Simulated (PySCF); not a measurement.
**C2H12N2Si2: geometry relaxation**

C2H12N2Si2, SMILES CN(C)N([SiH3])[SiH3], computed with PBE0-D3(BJ)/def2-SVP geometry optimisation, gas phase (PySCF 2.14.0).

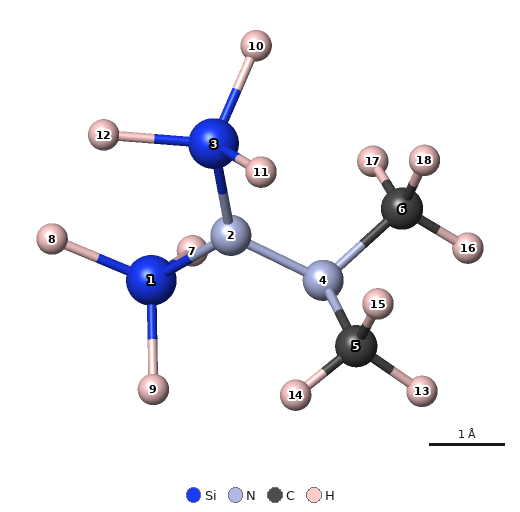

Figure 1. The starting structure (ball-and-stick view, seen at a tilt; atoms are numbered from 1 in the order of the input). Bond lengths as drawn: C–H 1.07 to 1.11 Å, C–N 1.45 to 1.46 Å, H–Si 1.45 to 1.48 Å, N–N 1.39 Å and N–Si 1.73 to 1.76 Å.

Key numbers:

- outcome: converged
- total energy: −771.115665 hartree
- dipole moment: 1.40 D
- point group: C1
- hardware: 1 CPU thread, shared host
- wall time: 2.6 min
- peak memory: 0.77 GiB

Input:
```
{"job": {"xc": "PBE0", "basis": "def2-SVP", "d3": "d3bj", "grid": 2, "kind": "geom", "shake": 0.01}, "charge": 0, "multiplicity": 1}
Si     1.388073    -1.350107    -1.115185
N      0.662087    -0.127525    -0.076492
Si     1.322297     0.814334     1.209622
N     -0.697819    -0.164489    -0.362208
C     -1.213710     1.072561    -0.923999
C     -1.515993    -0.599001     0.772291
H      0.808661    -2.635984    -0.787750
H      2.826382    -1.298186    -0.897281
H      1.021161    -0.954632    -2.474754
H      1.048101     0.217667     2.540307
H      0.766725     2.166452     1.200354
H      2.779923     0.838727     0.961316
H     -2.242194     0.928109    -1.317919
H     -0.566937     1.373547    -1.720305
H     -1.249334     1.881357    -0.175042
H     -2.531186    -0.786271     0.447094
H     -1.077507    -1.515462     1.154286
H     -1.547503     0.144544     1.591577
```

The first line tells a small driver script what to run in PySCF; the rest is the geometry in Å.

Command:
```bash
OMP_NUM_THREADS=1 python <driver script> task.json out
```

What the program printed:
```
step   0  E = -771.10831335  max force = 0.038705
step   1  E = -771.11533008  max force = 0.004875
step   2  E = -771.11557276  max force = 0.001577
step   3  E = -771.11561343  max force = 0.000551
step   4  E = -771.11563693  max force = 0.000777
step   5  E = -771.11565520  max force = 0.000724
step   6  E = -771.11566488  max force = 0.000430
optimisation converged
```

Trajectory as extended XYZ (Å, eV, eV/Å), 7 frames, from step=0 to step=6:
```
18
Properties=species:S:1:pos:R:3:forces:R:3 step=0 energy=-20982.92598
Si    1.3881   -1.3501   -1.1152   -0.6593   1.2212   0.4140
N     0.6621   -0.1275   -0.0765    0.6591  -0.3236  -0.3371
Si    1.3223    0.8143    1.2096    0.4140  -0.2266   0.2506
N    -0.6978   -0.1645   -0.3622   -1.9903   0.0221   0.2199
C    -1.2137    1.0726   -0.9240   -0.5062  -0.5531   0.5534
C    -1.5160   -0.5990    0.7723    0.9395   0.2821  -0.4998
H     0.8087   -2.6360   -0.7877   -0.1849  -0.9261   0.1160
H     2.8264   -1.2982   -0.8973    0.7895  -0.1489   0.0393
H     1.0212   -0.9546   -2.4747    0.0497  -0.0732  -0.6878
H     1.0481    0.2177    2.5403    0.0182  -0.0154   0.3257
H     0.7667    2.1665    1.2004   -0.1836   0.6209   0.0514
H     2.7799    0.8387    0.9613    0.2586   0.0485   0.0642
H    -2.2422    0.9281   -1.3179    0.3555  -0.0712   0.1265
H    -0.5669    1.3736   -1.7203    0.5709   0.3671  -0.8902
H    -1.2493    1.8814   -0.1750   -0.0352   0.2334   0.0998
H    -2.5312   -0.7863    0.4471   -0.5486  -0.1223  -0.2142
H    -1.0775   -1.5155    1.1543    0.0341  -0.4581   0.2681
H    -1.5475    0.1445    1.5916    0.0189   0.1231   0.1003
18
Properties=species:S:1:pos:R:3:forces:R:3 step=1 energy=-20983.11691
Si    1.3364   -1.2526   -1.1919    0.0435  -0.1719  -0.0301
N     0.5900   -0.1082   -0.1020   -0.0023   0.0019   0.0039
Si    1.2991    0.8338    1.1987    0.0243   0.1418   0.1287
N    -0.8108   -0.1624   -0.3593    0.2507  -0.0244  -0.1458
C    -1.3058    1.0581   -0.9422    0.0588   0.1697  -0.0205
C    -1.5683   -0.6248    0.7680   -0.1971  -0.0804   0.1863
H     0.8377   -2.6380   -0.9292   -0.0219   0.0040  -0.0134
H     2.8185   -1.2434   -0.9723   -0.0395   0.0689   0.0292
H     1.0593   -0.9196   -2.6242   -0.0233   0.0526   0.0546
H     1.0344    0.2837    2.5700   -0.0072  -0.0209  -0.0685
H     0.7745    2.2371    1.1967    0.0294  -0.0347  -0.0119
H     2.7745    0.8460    0.9741   -0.0517  -0.0354  -0.0430
H    -2.3296    0.9011   -1.3081   -0.0705  -0.0104  -0.0122
H    -0.6690    1.3372   -1.7948   -0.0506  -0.0320   0.0078
H    -1.3185    1.9118   -0.2295   -0.0143  -0.0318  -0.0244
H    -2.6127   -0.8031    0.4611    0.0752   0.0214   0.0286
H    -1.1496   -1.5736    1.1354   -0.0105   0.0223  -0.0304
H    -1.5838    0.0995    1.6158    0.0069  -0.0406  -0.0390
18
Properties=species:S:1:pos:R:3:forces:R:3 step=2 energy=-20983.12352
Si    1.3376   -1.2573   -1.1800    0.0164  -0.0476  -0.0206
N     0.5913   -0.1043   -0.0997   -0.0636   0.0312   0.0193
Si    1.3061    0.8397    1.1975    0.0064   0.0411   0.0333
N    -0.8076   -0.1582   -0.3625    0.0811  -0.0160  -0.0297
C    -1.3110    1.0634   -0.9446    0.0009   0.0143   0.0167
C    -1.5695   -0.6317    0.7646   -0.0502  -0.0077   0.0283
H     0.8337   -2.6425   -0.9259   -0.0063   0.0085  -0.0051
H     2.8152   -1.2308   -0.9450   -0.0033   0.0113   0.0061
H     1.0616   -0.9053   -2.6059   -0.0070   0.0063   0.0006
H     1.0345    0.2871    2.5631   -0.0095  -0.0050  -0.0027
H     0.8042    2.2489    1.1904    0.0072  -0.0032  -0.0076
H     2.7766    0.8220    0.9591    0.0013  -0.0086  -0.0111
H    -2.3386    0.8993   -1.3034    0.0019  -0.0025   0.0120
H    -0.6847    1.3423   -1.8034   -0.0077  -0.0182  -0.0088
H    -1.3260    1.9171   -0.2339    0.0047  -0.0059   0.0002
H    -2.6120   -0.8055    0.4572    0.0070   0.0101  -0.0059
H    -1.1510   -1.5841    1.1199    0.0045  -0.0017  -0.0127
H    -1.5837    0.0824    1.6188    0.0162  -0.0064  -0.0123
18
Properties=species:S:1:pos:R:3:forces:R:3 step=3 energy=-20983.12462
Si    1.3369   -1.2609   -1.1761    0.0056   0.0205  -0.0044
N     0.5921   -0.1025   -0.0990   -0.0250   0.0076   0.0283
Si    1.3049    0.8480    1.1960    0.0111  -0.0061  -0.0070
N    -0.8046   -0.1585   -0.3650    0.0120  -0.0072  -0.0057
C    -1.3091    1.0661   -0.9391   -0.0211  -0.0164  -0.0036
C    -1.5687   -0.6389    0.7591   -0.0025  -0.0057  -0.0109
H     0.8289   -2.6441   -0.9220   -0.0018   0.0022   0.0006
H     2.8135   -1.2307   -0.9374    0.0053  -0.0079  -0.0025
H     1.0598   -0.9061   -2.6010    0.0013  -0.0055  -0.0053
H     1.0227    0.3026    2.5620   -0.0053   0.0058   0.0060
H     0.8133    2.2599    1.1759    0.0043   0.0050  -0.0012
H     2.7753    0.8162    0.9588    0.0046  -0.0010   0.0033
H    -2.3401    0.9039   -1.2890    0.0040   0.0071   0.0082
H    -0.6901    1.3436   -1.8033   -0.0010   0.0007  -0.0091
H    -1.3171    1.9172   -0.2256    0.0089   0.0032   0.0002
H    -2.6117   -0.8037    0.4502   -0.0057   0.0039  -0.0036
H    -1.1533   -1.5967    1.1029   -0.0019  -0.0060   0.0021
H    -1.5762    0.0673    1.6190    0.0074  -0.0002   0.0045
18
Properties=species:S:1:pos:R:3:forces:R:3 step=4 energy=-20983.12526
Si    1.3383   -1.2607   -1.1718   -0.0066   0.0399  -0.0039
N     0.5911   -0.0998   -0.0979    0.0021  -0.0034   0.0228
Si    1.3068    0.8536    1.1946   -0.0040  -0.0180  -0.0245
N    -0.8042   -0.1582   -0.3674   -0.0181  -0.0053   0.0123
C    -1.3115    1.0682   -0.9356   -0.0086  -0.0233  -0.0032
C    -1.5696   -0.6464    0.7535    0.0208   0.0027  -0.0268
H     0.8266   -2.6421   -0.9167    0.0015  -0.0043   0.0023
H     2.8145   -1.2310   -0.9297    0.0027  -0.0114  -0.0041
H     1.0634   -0.9075   -2.5976    0.0057  -0.0069  -0.0042
H     1.0128    0.3200    2.5628   -0.0027   0.0082   0.0053
H     0.8307    2.2704    1.1623    0.0034   0.0081   0.0023
H     2.7776    0.8045    0.9615    0.0009  -0.0004   0.0075
H    -2.3464    0.9091   -1.2748    0.0030   0.0028   0.0051
H    -0.7009    1.3446   -1.8063    0.0024   0.0066  -0.0039
H    -1.3101    1.9181   -0.2208    0.0083   0.0078  -0.0011
H    -2.6134   -0.8025    0.4435   -0.0067  -0.0002   0.0006
H    -1.1579   -1.6095    1.0871   -0.0037  -0.0037   0.0044
H    -1.5712    0.0516    1.6197   -0.0002   0.0007   0.0090
18
Properties=species:S:1:pos:R:3:forces:R:3 step=5 energy=-20983.12576
Si    1.3386   -1.2590   -1.1698   -0.0079   0.0307  -0.0015
N     0.5908   -0.0977   -0.0963    0.0288  -0.0156   0.0136
Si    1.3057    0.8602    1.1936   -0.0061  -0.0126  -0.0251
N    -0.8033   -0.1590   -0.3690   -0.0372   0.0005   0.0203
C    -1.3119    1.0692   -0.9319   -0.0028  -0.0137  -0.0037
C    -1.5687   -0.6547    0.7487    0.0189   0.0064  -0.0216
H     0.8232   -2.6391   -0.9147    0.0024  -0.0036   0.0025
H     2.8148   -1.2345   -0.9268    0.0014  -0.0064  -0.0021
H     1.0667   -0.9078   -2.5968    0.0050  -0.0008  -0.0004
H     0.9937    0.3444    2.5647   -0.0028   0.0052   0.0011
H     0.8492    2.2833    1.1450    0.0033   0.0043   0.0017
H     2.7774    0.7908    0.9726    0.0009  -0.0018   0.0060
H    -2.3515    0.9149   -1.2579    0.0002   0.0006  -0.0001
H    -0.7110    1.3432   -1.8104    0.0030   0.0049   0.0016
H    -1.2974    1.9195   -0.2176    0.0031   0.0041  -0.0016
H    -2.6140   -0.8018    0.4391   -0.0035  -0.0027   0.0028
H    -1.1617   -1.6235    1.0718   -0.0018  -0.0002   0.0024
H    -1.5640    0.0341    1.6222   -0.0050   0.0006   0.0040
18
Properties=species:S:1:pos:R:3:forces:R:3 step=6 energy=-20983.12602
Si    1.3393   -1.2559   -1.1697   -0.0036   0.0089  -0.0057
N     0.5903   -0.0974   -0.0943    0.0175  -0.0193   0.0062
Si    1.3059    0.8627    1.1930   -0.0050   0.0020  -0.0118
N    -0.8037   -0.1598   -0.3683   -0.0221   0.0029   0.0123
C    -1.3127    1.0682   -0.9306    0.0071  -0.0006  -0.0025
C    -1.5694   -0.6587    0.7473    0.0116   0.0033  -0.0032
H     0.8233   -2.6364   -0.9165    0.0014  -0.0008   0.0004
H     2.8156   -1.2347   -0.9267   -0.0010  -0.0001   0.0003
H     1.0694   -0.9034   -2.5968    0.0023   0.0025   0.0009
H     0.9793    0.3609    2.5659   -0.0036   0.0015  -0.0015
H     0.8659    2.2909    1.1330    0.0033   0.0013  -0.0005
H     2.7783    0.7765    0.9827   -0.0010  -0.0029   0.0027
H    -2.3547    0.9163   -1.2496   -0.0010  -0.0013  -0.0029
H    -0.7164    1.3396   -1.8132    0.0011   0.0025   0.0028
H    -1.2909    1.9202   -0.2184   -0.0019   0.0009   0.0001
H    -2.6153   -0.8026    0.4379    0.0003  -0.0028   0.0007
H    -1.1644   -1.6298    1.0664   -0.0001   0.0013   0.0015
H    -1.5631    0.0259    1.6242   -0.0054   0.0007   0.0001
```

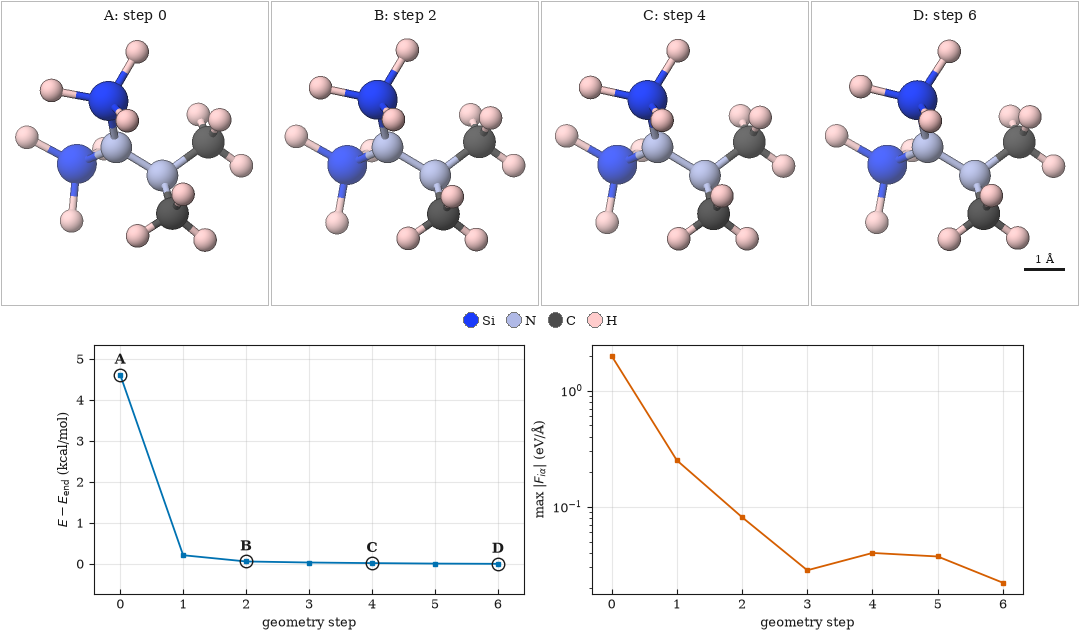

Figure 2. Frames of the relaxation (ball-and-stick view, seen at a tilt) above the curves, on which the letters mark them (steps are counted from 0).

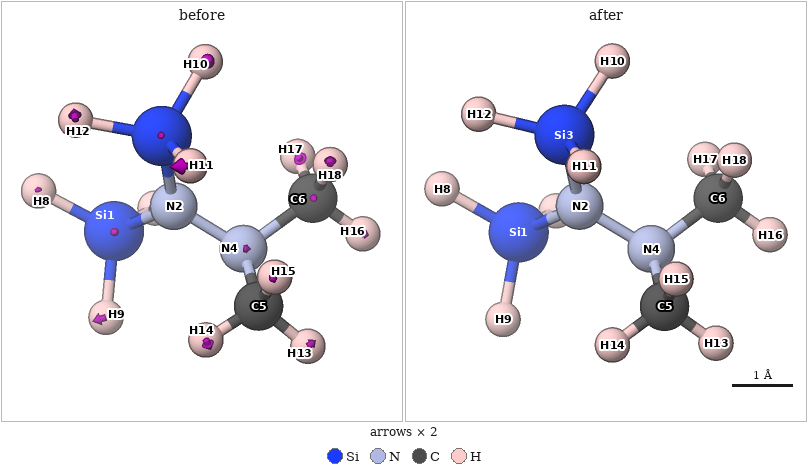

Figure 3. Before (left) and after (right) the relaxation, at one scale (ball-and-stick view, seen at a tilt). The pink arrows give the displacements, magnified 2 times. After 6 geometry steps the energy has fallen by 4.61 kcal/mol. The largest force component goes from 2 to 0.022 eV/Å. H11 moves most after the best rigid fit: 0.21 Å. By element the largest moves are H 0.21 Å, N 0.06 Å, Si 0.06 Å, C 0.05 Å. Among the contacts that change: Si1–H7 1.448 → 1.495 Å, Si1–H8 1.456 → 1.496 Å, N2–Si3 1.725 → 1.758 Å, N2–N4 1.390 → 1.422 Å. Among the angles that change: N2–Si1–H9 104.9° → 110.7°, H7–Si1–H8 113.2° → 109.0°, C5–N4–C6 110.7° → 114.1°. (Atoms are counted from 1 in the order of the input.)

Hardware used: one thread of AMD EPYC 7R43. The machine was shared with other jobs.
